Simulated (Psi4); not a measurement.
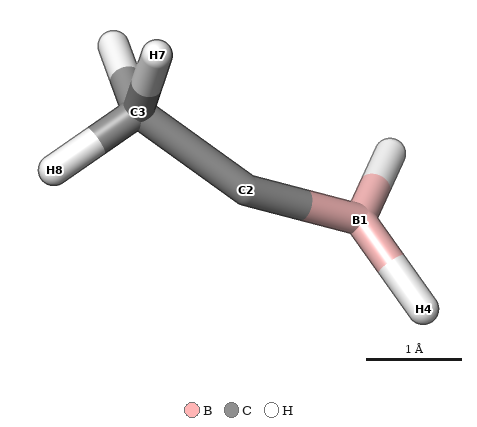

Figure 1. The structure (stick view, seen at a tilt; atoms are numbered from 1 in the order of the input).

C$_{2}$H$_{5}$B: property calculation (part 1 of 2)

- system: C$_{2}$H$_{5}$B, multiplicity 3, SMILES B[C]C
- method: OMP3/3-21G, UHF (Psi4 1.11)

The geometry comes from this level: GFN2-xTB.

### The program's output
```
Psi4 1.11 release

   => Loading Basis Set <=

    Name: 3-21G
    Role: ORBITAL
    Keyword: BASIS

         ---------------------------------------------------------
                                   SCF
                              UHF Reference
                        1 Threads,   1525 MiB Core
         ---------------------------------------------------------

  ==> Geometry <==

    Molecular point group: c1
    Full point group: C1

    Geometry (in Bohr), charge = 0, multiplicity = 3:

       Center              X                  Y                   Z               Mass
    ------------   -----------------  -----------------  -----------------  -----------------
         B           -1.547166718453     1.740335165251    -1.566433403520    11.009305360000
         C           -0.210733508453    -0.338836004749    -0.317305543520    12.000000000000
         C            1.485692531547    -1.297815314749     1.578411016480    12.000000000000
         H           -2.894371368453     1.384367455251    -3.297630403520     1.007825032230
         H           -1.295757548453     3.840860235251    -0.844728103520     1.007825032230
         H            1.857666221547     0.065678775251     3.101832626480     1.007825032230
         H            3.301265811547    -1.777692374749     0.705678796480     1.007825032230
         H            0.751458351547    -3.037005864749     2.430526316480     1.007825032230

  Running in c1 symmetry.

  Rotational constants: A =      2.69491  B =      0.25955  C =      0.24760 [cm^-1]
  Rotational constants: A =  80791.42111  B =   7781.09167  C =   7422.76832 [MHz]
  Nuclear repulsion =   56.276453647257775

  Charge       = 0
  Multiplicity = 3
  Electrons    = 22
  Nalpha       = 12
  Nbeta        = 10

  ==> Algorithm <==

  SCF Algorithm Type is DIRECT.
  DIIS enabled.
  MOM disabled.
  Fractional occupation disabled.
  Guess Type is SAD.
  Energy threshold   = 1.00e-08
  Density threshold  = 1.00e-08
  Integral threshold = 1.00e-12

  ==> Primary Basis <==

  Basis Set: 3-21G
    Blend: 3-21G
    Number of shells: 25
    Number of basis functions: 37
    Number of Cartesian functions: 37
    Spherical Harmonics?: false
    Max angular momentum: 1

   => Loading Basis Set <=

    Name: (3-21G AUX)
    Role: JKFIT
    Keyword: DF_BASIS_SCF

  Starting with a DF guess...

  ==> Integral Setup <==

  DFHelper Memory: AOs need 0.005 GiB; user supplied 1.118 GiB.
  SCF_SUBTYPE=INCORE selected. In-core MEM_DF algorithm will be used.
  Using in-core AOs.

  ==> MemDFJK: Density-Fitted J/K Matrices <==

    J tasked:                   Yes
    K tasked:                   Yes
    wK tasked:                   No
    Memory [MiB]:              1144
    Algorithm:                 Core
    Schwarz Cutoff:           1E-12
    Mask sparsity (%):       0.5844
    Fitting Condition:        1E-10

   => Auxiliary Basis Set <=

  Basis Set: (3-21G AUX)
    Blend: DEF2-UNIVERSAL-JKFIT
    Number of shells: 105
    Number of basis functions: 367
    Number of Cartesian functions: 367
    Spherical Harmonics?: false
    Max angular momentum: 4

    Proceeding with canonical orthogonalization in reduced basis.
  Minimum eigenvalue in the overlap matrix is 1.1019515495E-02.
  Reciprocal condition number of the overlap matrix is 2.6143721686E-03.

  ==> Pre-Iterations <==

  SCF Guess: Superposition of Atomic Densities via on-the-fly atomic UHF (no occupation information).

   -------------------------
    Irrep   Nso     Nmo
   -------------------------
     A         37      37
   -------------------------
    Total      37      37
   -------------------------

  ==> Iterations <==

                           Total Energy        Delta E     RMS |[F,P]|

   @DF-UHF iter SAD:  -101.60584725376067   -1.01606e+02   0.00000e+00
   @DF-UHF iter   1:  -102.58410264874391   -9.78255e-01   6.19997e-03 DIIS/ADIIS
   @DF-UHF iter   2:  -102.64311956944127   -5.90169e-02   2.29660e-03 DIIS/ADIIS
   @DF-UHF iter   3:  -102.65360620167955   -1.04866e-02   1.09413e-03 DIIS/ADIIS
   @DF-UHF iter   4:  -102.65707946604105   -3.47326e-03   4.67652e-04 DIIS/ADIIS
   @DF-UHF iter   5:  -102.65790150071011   -8.22035e-04   2.08939e-04 DIIS/ADIIS
   @DF-UHF iter   6:  -102.65804937032388   -1.47870e-04   7.16785e-05 DIIS
   @DF-UHF iter   7:  -102.65806976334039   -2.03930e-05   2.33466e-05 DIIS
   @DF-UHF iter   8:  -102.65807128632562   -1.52299e-06   1.05163e-05 DIIS
   @DF-UHF iter   9:  -102.65807156972195   -2.83396e-07   4.07904e-06 DIIS
   @DF-UHF iter  10:  -102.65807161392161   -4.41997e-08   1.38492e-06 DIIS
   @DF-UHF iter  11:  -102.65807162019310   -6.27149e-09   3.17320e-07 DIIS
   @DF-UHF iter  12:  -102.65807162047714   -2.84047e-10   1.25685e-07 DIIS
   @DF-UHF iter  13:  -102.65807162052315   -4.60005e-11   4.80948e-08 DIIS
   @DF-UHF iter  14:  -102.65807162053048   -7.33280e-12   1.05124e-08 DIIS
   @DF-UHF iter  15:  -102.65807162053090   -4.26326e-13   3.07944e-09 DIIS

  DF guess converged.

  ==> DirectJK: Integral-Direct J/K Matrices <==

    J tasked:                  Yes
    K tasked:                  Yes
    wK tasked:                  No
    Integrals threads:           1
    Screening Type:           CSAM
    Screening Cutoff:        1E-12
    Incremental Fock:           No

   @UHF iter  16:  -102.65807367031823   -1.02658e+02   1.31612e-06 DIIS
   @UHF iter  17:  -102.65807367232821   -2.00998e-09   3.10125e-07 DIIS
   @UHF iter  18:  -102.65807367247939   -1.51175e-10   8.48826e-08 DIIS
   @UHF iter  19:  -102.65807367249347   -1.40830e-11   4.32307e-08 DIIS
   @UHF iter  20:  -102.65807367249867   -5.20117e-12   1.79030e-08 DIIS
   @UHF iter  21:  -102.65807367249985   -1.17950e-12   5.78315e-09 DIIS
  Energy and wave function converged.

  ==> Post-Iterations <==

   @Spin Contamination Metric:   1.836882133E-02
   @S^2 Expected:                2.000000000E+00
   @S^2 Observed:                2.018368821E+00
   @S   Expected:                1.000000000E+00
   @S   Observed:                1.000000000E+00

    Orbital Energies [Eh]
    ---------------------

    Alpha Occupied:

       1A    -11.194198     2A    -11.178528     3A     -7.549538
       4A     -1.065766     5A     -0.865321     6A     -0.666975
       7A     -0.610292     8A     -0.602801     9A     -0.547205
      10A     -0.505486    11A     -0.382796    12A     -0.354622

    Alpha Virtual:

      13A      0.140614    14A      0.275842    15A      0.328808
      16A      0.335471    17A      0.339898    18A      0.368817
      19A      0.414779    20A      0.480858    21A      0.615375
      22A      0.676021    23A      0.716364    24A      0.843836
      25A      0.960987    26A      0.966636    27A      1.075852
      28A      1.133854    29A      1.190163    30A      1.276604
      31A      1.310007    32A      1.315484    33A      1.372202
      34A      1.461001    35A      1.534697    36A      1.837929
      37A      2.214397

    Beta Occupied:

       1A    -11.183794     2A    -11.154774     3A     -7.550098
       4A     -1.009986     5A     -0.765690     6A     -0.625900
       7A     -0.572002     8A     -0.569428     9A     -0.513434
      10A     -0.478935

    Beta Virtual:

      11A      0.051054    12A      0.153198    13A      0.245021
      14A      0.281722    15A      0.339492    16A      0.348716
      17A      0.363161    18A      0.395554    19A      0.457374
      20A      0.524516    21A      0.619913    22A      0.700914
      23A      0.723321    24A      0.864007    25A      1.002515
      26A      1.008177    27A      1.169232    28A      1.186863
      29A      1.241698    30A      1.306001    31A      1.321358
      32A      1.330904    33A      1.385307    34A      1.473234
      35A      1.554821    36A      1.889646    37A      2.224218

    Final Occupation by Irrep:
              A
    DOCC [    10 ]
    SOCC [     2 ]
    NA   [    12 ]
    NB   [    10 ]

  @UHF Final Energy:  -102.65807367249985

   => Energetics <=

    Nuclear Repulsion Energy =             56.2764536472577745
    One-Electron Energy =                -247.9214863775783897
    Two-Electron Energy =                  88.9869590578207692
    Total Energy =                       -102.6580736724998530

  UHF NO Occupations:
  HONO-2 :   10  A 1.9944406
  HONO-1 :   11  A 1.0000000
  HONO-0 :   12  A 1.0000000
  LUNO+0 :   13  A 0.0055594
  LUNO+1 :   14  A 0.0012570
  LUNO+2 :   15  A 0.0009542
  LUNO+3 :   16  A 0.0008806

Computation Completed

Properties will be evaluated at   0.000000,   0.000000,   0.000000 [a0]

Properties computed using the SCF density matrix

 Multipole Moments:

 ------------------------------------------------------------------------------------
     Multipole            Electronic (a.u.)      Nuclear  (a.u.)        Total (a.u.)
 ------------------------------------------------------------------------------------

 L = 1.  Multiply by 2.5417464519 to convert [e a0] to [Debye]
 Dipole X            :         -1.2555285            1.6341820            0.3786535
 Dipole Y            :          0.3580523           -0.6420239           -0.2839716
 Dipole Z            :         -1.4457321            1.8301451            0.3844129
 Magnitude           :                                                    0.6097472

 L = 2.  Multiply by 1.3450342976 to convert [e a0^2] to [Debye ang]
 Quadrupole XX       :        -65.6011881           50.4491124          -15.1520757
 Quadrupole XY       :         41.7024316          -41.6159522            0.0864794
 Quadrupole XZ       :        -47.8794376           47.1464425           -0.7329951
 Quadrupole YY       :        -71.2788509           54.9952281          -16.2836228
 Quadrupole YZ       :         41.3066674          -41.5183171           -0.2116497
 Quadrupole ZZ       :        -70.9762518           55.4356911          -15.5405607
 Traceless XX        :          3.6842422           -3.1775648            0.5066774
 Traceless YY        :         -1.9934206            1.3685509           -0.6248697
 Traceless ZZ        :         -1.6908215            1.8090139            0.1181924

 L = 3.  Multiply by 0.7117614979 to convert [e a0^3] to [Debye ang^2]
 Octupole XXX        :        -11.4572278           17.4929988            6.0357710
 Octupole XXY        :         -4.0409635            0.7351648           -3.3057987
 Octupole XXZ        :         10.9539784           -7.2049970            3.7489814
 Octupole XYY        :         19.5775063          -15.8514921            3.7260142
 Octupole XYZ        :        -11.9570867           10.7997653           -1.1573214
 Octupole XZZ        :         10.3878171           -5.3428586            5.0449586
 Octupole YYY        :        -51.5346103           38.6914536          -12.8431567
 Octupole YYZ        :          5.9122334           -2.1092822            3.8029512
 Octupole YZZ        :         -3.6321861            1.3471125           -2.2850736
 Octupole ZZZ        :         -5.3005937           12.2760688            6.9754752

 ------------------------------------------------------------------------------------

 Electrostatic potentials at the nuclear coordinates:
 ---------------------------------------------
   Center     Electrostatic Potential (a.u.)
 ---------------------------------------------
    1  B           -11.359241209759
    2  C           -14.643419887140
    3  C           -14.625120949883
    4  H            -1.152574251715
    5  H            -1.151983780468
    6  H            -1.084677617139
    7  H            -1.078516023032
    8  H            -1.082361240745
 ---------------------------------------------

 Multipole Moments:

 ------------------------------------------------------------------------------------
     Multipole            Electronic (a.u.)      Nuclear  (a.u.)        Total (a.u.)
 ------------------------------------------------------------------------------------

 L = 1.  Multiply by 2.5417464519 to convert [e a0] to [Debye]
 Dipole X            :         -1.2555285            1.6341820            0.3786535
 Dipole Y            :          0.3580523           -0.6420239           -0.2839716
 Dipole Z            :         -1.4457321            1.8301451            0.3844129
 Magnitude           :                                                    0.6097472

 ------------------------------------------------------------------------------------
  ==> Computing MBIS Charges <==

  Electron Count from Grid (Expected Number): 22.00001 (22.00000)
  Difference:  0.00001

  MBIS Charges: (a.u.)
   Center  Symbol  Z      Pop.       Charge
      1       B    5    4.421562    0.578438
      2       C    6    6.244043   -0.244043
      3       C    6    6.276906   -0.276906
      4       H    1    1.208064   -0.208064
      5       H    1    1.216293   -0.216293
      6       H    1    0.884063    0.115937
      7       H    1    0.873390    0.126610
      8       H    1    0.875687    0.124313

  MBIS Dipoles: [e a0]
   Center  Symbol  Z        X           Y           Z
      1       B    5   -0.010560    0.020269   -0.009495
      2       C    6    0.115829   -0.124573    0.120599
      3       C    6   -0.055967    0.031877   -0.058545
      4       H    1   -0.054516   -0.018962   -0.070515
      5       H    1    0.012716    0.083348    0.031945
      6       H    1    0.003323    0.036644    0.030961
      7       H    1    0.037387   -0.007818   -0.029146
      8       H    1   -0.023858   -0.039745    0.014372

  MBIS Quadrupoles: [e a0^2]
   Center  Symbol  Z      XX        XY        XZ        YY        YZ        ZZ
      1       B    5   -3.1870    0.0885   -0.2520   -3.5245    0.0009   -3.2808
      2       C    6   -4.7272    0.1287   -0.2250   -4.8186    0.0996   -4.7822
      3       C    6   -4.7654    0.0170   -0.0382   -4.7597    0.0154   -4.7759
      4       H    1   -0.8809    0.0045    0.0007   -0.9130   -0.0007   -0.8801
      5       H    1   -0.9085    0.0028   -0.0131   -0.8966    0.0035   -0.9130
      6       H    1   -0.5159   -0.0052    0.0071   -0.5109    0.0006   -0.5117
      7       H    1   -0.4977   -0.0050    0.0009   -0.5084   -0.0033   -0.4953
      8       H    1   -0.4995    0.0025    0.0067   -0.5013   -0.0061   -0.5027

  MBIS Octupoles: [e a0^3]
   Center  Symbol  Z      XXX       XXY       XXZ       XYY       XYZ       XZZ       YYY       YYZ       YZZ       ZZZ
      1       B    5   -0.0086    0.0384    0.0106   -0.0451    0.0149    0.0145    0.0571   -0.0528    0.0270    0.0130
      2       C    6    0.1770   -0.0299    0.0234    0.1078    0.0578   -0.0057   -0.5394    0.0408   -0.0238    0.1903
      3       C    6   -0.1904   -0.0335    0.1572   -0.0021   -0.1678    0.1431    0.1099   -0.0897   -0.1039   -0.0953
      4       H    1   -0.0561    0.0032   -0.0394   -0.0407    0.0078   -0.0397   -0.0611   -0.0589   -0.0065   -0.0811
      5       H    1    0.0286    0.0331    0.0287   -0.0112    0.0174    0.0319    0.1352    0.0061    0.0372    0.0653
      6       H    1   -0.0068    0.0239    0.0216    0.0033   -0.0055    0.0010    0.0695    0.0112    0.0197    0.0464
      7       H    1    0.0564   -0.0025   -0.0142    0.0220   -0.0054    0.0218   -0.0063   -0.0257   -0.0075   -0.0587
      8       H    1   -0.0533   -0.0206    0.0129   -0.0146   -0.0048   -0.0142   -0.0639    0.0008   -0.0265    0.0180

  MBIS Radial Moments:
   Center  Symbol  Z      [a0^2]      [a0^3]      [a0^4]
      1       B    5    9.992216   25.801601   79.247964
      2       C    6   14.328016   34.827492   100.601982
      3       C    6   14.300962   34.488000   98.472387
      4       H    1    2.673977    5.607862   13.923347
      5       H    1    2.718092    5.720344   14.248161
      6       H    1    1.538596    2.854537    6.288865
      7       H    1    1.501379    2.766673    6.050326
      8       H    1    1.503509    2.768321    6.048007

  MBIS Valence Widths: [a0]
   Center  Symbol  Z     Width
      1       B    5    0.555523
      2       C    6    0.515501
      3       C    6    0.512942
      4       H    1    0.433850
      5       H    1    0.436105
      6       H    1    0.385424
      7       H    1    0.383129
      8       H    1    0.382932

  MBIS Valence Charges: (a.u.)
   Center  Symbol  Z     Charge
      1       B    5   -2.735017
      2       C    6   -4.590797
      3       C    6   -4.633095
      4       H    1   -1.208064
      5       H    1   -1.216293
      6       H    1   -0.884063
      7       H    1   -0.873390
      8       H    1   -0.875687

  Mayer Bond Indices:

  Total Bond Index:
  Irrep: 1 Size: 8 x 8

                 1                   2                   3                   4                   5

    1     0.00000000000000     1.07582508568078    -0.01114167355782     0.97787819790482     0.97507395750724
    2     1.07582508568078     0.00000000000000     0.91211137837600     0.00334314992616    -0.00109681435373
    3    -0.01114167355782     0.91211137837600     0.00000000000000     0.00106470559527     0.00099102002472
    4     0.97787819790482     0.00334314992616     0.00106470559527     0.00000000000000    -0.00707877154422
    5     0.97507395750724    -0.00109681435373     0.00099102002472    -0.00707877154422     0.00000000000000
    6     0.00132917200698     0.00272498667328     0.90088314460825     0.00082985965374     0.00133955683918
    7     0.00791928891177    -0.00276140212107     0.89995990156190     0.00006210951234     0.00003356813812
    8     0.00557766853512    -0.00441924922415     0.90462200953494     0.00028709151278     0.00037595122152

                 6                   7                   8
```

Timing: the Psi4 run behind this (8 atoms in its input) needed 22 s (wall time) on one thread of Intel Xeon Platinum 8259CL (Skylake/Cascade Lake). Command: `psi4 --qcschema c2h5b.json -n 1 --memory 1600MB`. The host was shared with other jobs, which can slow a run.
